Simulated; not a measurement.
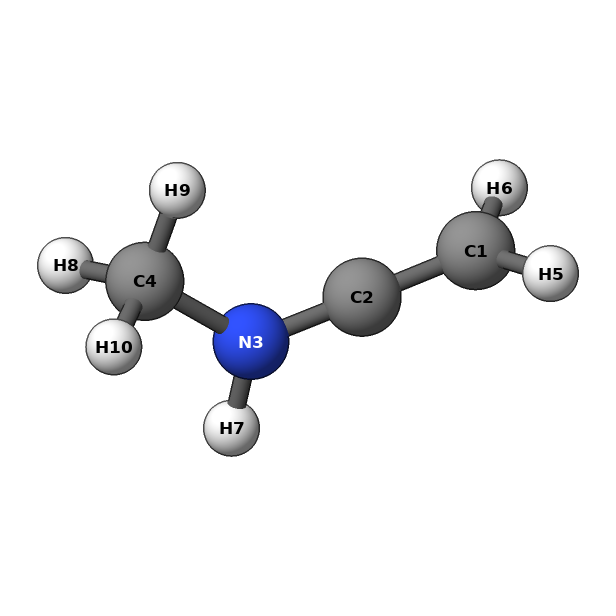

The questions are on Mulliken charges. The species has charge +1 and is a spin singlet. The geometry was computed by an optimisation with PBE-D4/def2-SVP. No frequency run is at hand to confirm it as a minimum. Level of theory: RKS PBE-D4/def2-SVP.

Give the Mulliken charges atom by atom.

| atom | value (e) |
| --- | --- |
| C1 | −0.15 |
| C2 | 0.16 |
| N3 | 0.00 |
| C4 | 0.03 |
| H5 | 0.18 |
| H6 | 0.18 |
| H7 | 0.23 |
| H8 | 0.13 |
| H9 | 0.11 |
| H10 | 0.13 |

Mulliken values depend strongly on the basis set and can even reverse the polarity of a bond.

Time and hardware: the run behind this (10 atoms in its input) needed 14 s of wall time on 2 threads of Arm Neoverse V1. The host was shared, so the time is rough. The program was a development build.
